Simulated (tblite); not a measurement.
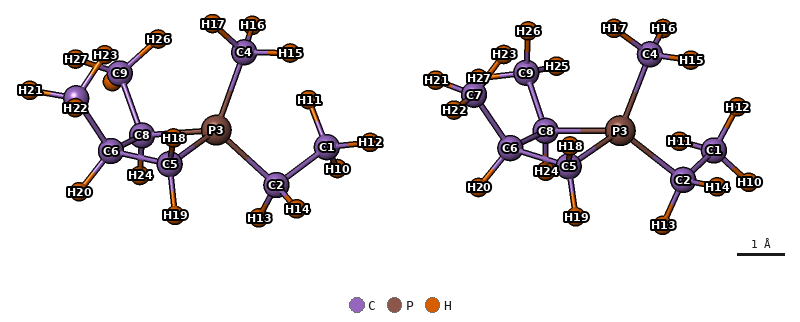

Two geometries of C$_{8}$H$_{18}$P (charge +1), drawn at one scale. One is the start of a relaxation, the other its converged end. Style: ball-and-stick. Shown at a tilt.

These are results of GFN2-xTB geometry optimisation, gas phase in tblite, not measurements. 

Question: Which one is relaxed?

Answer: The right one is the relaxed one. The largest move after the best rigid fit is that of H11, 1.55 Å. By element the largest moves are H 1.55 Å, C 0.57 Å, P 0.19 Å. Near-neighbour distances that change, for instance: C6–C8 1.492 → 1.564 Å, P3–C8 1.787 → 1.845 Å, C4–H16 1.129 → 1.090 Å, P3–C5 1.790 → 1.826 Å. Among the angles between lasting bonds that change: H18–C5–H19 115.8° → 108.9°, C2–P3–C5 109.9° → 116.4°, C8–C9–H26 105.7° → 112.1°. Among other motions, torsion angles change about C8–C9 by about 50°, C1–C2 by about 45°, C2–P3 by about 35°. The energy falls by 27.1 kcal/mol in 148 geometry steps. The run took 1.6 s on 1 thread of Arm Neoverse V1, with other jobs on the host.
